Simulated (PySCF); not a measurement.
C3H8B2OSi (SMILES B[Si]1(B)COC1=C)

Input

```
{"job": {"kind": "uv", "xc": "PBE0", "basis": "def2-SVPD", "nstates": 8, "ntriplets": 3}, "charge": 0, "multiplicity": 1}
B      1.447356    -1.125582    -1.400096
Si    -0.084241    -0.604161    -0.310170
B     -1.193863    -1.837671     0.715722
C     -1.100652     0.898738    -1.072591
O     -0.573668     1.818951    -0.107617
C      0.250056     1.038011     0.659770
C      0.962255     1.461364     1.692343
H      1.390493    -1.178220    -2.566929
H      2.469274    -1.397574    -0.901426
H     -2.258319    -2.162304     0.356783
H     -0.812943    -2.282356     1.727612
H     -2.190546     0.874388    -0.994124
H     -0.840368     1.238084    -2.078386
H      1.584419     0.777688     2.239565
H      0.946334     2.488633     2.017632
```

Command:

```sh
OMP_NUM_THREADS=1 python probes_run.py task.json out
```

Geometry: GFN2-xTB.

Method: PBE0/def2-SVPD, SCF density, gas phase (PySCF).

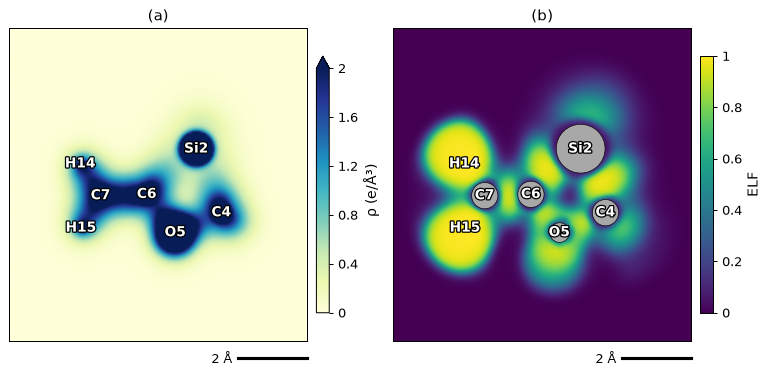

Figure 1. (a) total electron density; (b) ELF on the plane of atoms Si2, C6 and C7. Grey discs cover the atomic cores in the ELF map.

> Describe what can be read from this map.

The section cuts through Si, C, O and H sites.
C–C (1.32 Å): ρ is about 2.3 e/Å³ halfway; the ELF peaks at about 0.95 between the atoms; a short, multiple covalent bond.
C–O (1.37 Å): the density is about 2.3 e/Å³ at the midpoint, with its minimum of 1.9 e/Å³ about 0.5 Å from C; the ELF peaks at about 0.90 between the atoms, as expected for a shared but strongly polarised pair.
C–Si (1.94 Å): ρ is about 0.84 e/Å³ halfway; the ELF peaks at about 0.95 between the atoms, as expected for a shared electron pair.
C–H (1.07 Å): ρ is about 2 e/Å³ halfway; the ELF climbs to about 1 towards the hydrogen, as it does in any bond to H; a covalent bond by its length.
C–O (1.43 Å): ρ is about 2 e/Å³ halfway, with its minimum of 1.6 e/Å³ about 0.5 Å from C; the ELF peaks at about 0.90 between the atoms: a shared but strongly polarised pair.
The ELF also peaks beside O5, away from the bonds: lone-pair regions.

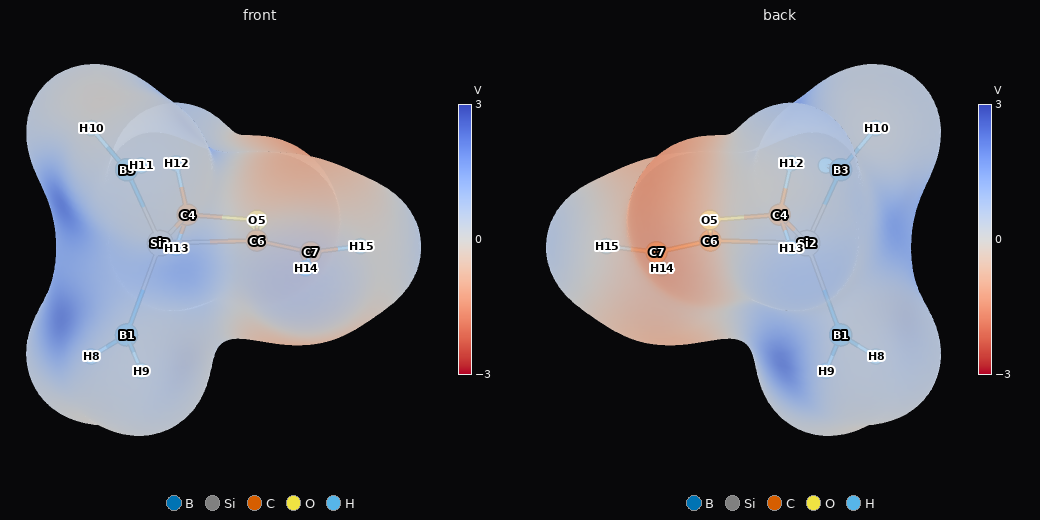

Figure 2. The molecular electrostatic potential painted on the density surface at 0.002 e/bohr³, seen from the front and from behind; the colour scale runs from red (negative) to blue (positive).

> Which sites attract a positive test charge, and which a negative one?

A positive charge is drawn to the negative regions and a negative charge to the positive ones. The most negative region (about −1.4 V) lies over O5, the most positive (about +2.1 V) over B1 and B3. O5 is a likely acceptor of a hydrogen bond.

> What dipole moment does the calculation give?

Its dipole moment is 2.26 D.

The TDDFT PBE0/def2-SVPD run behind this (15 atoms in its input) took 66 s of wall time on one thread of Arm Neoverse N1, with a peak memory of 0.83 GiB. The host was shared, so the time is rough.
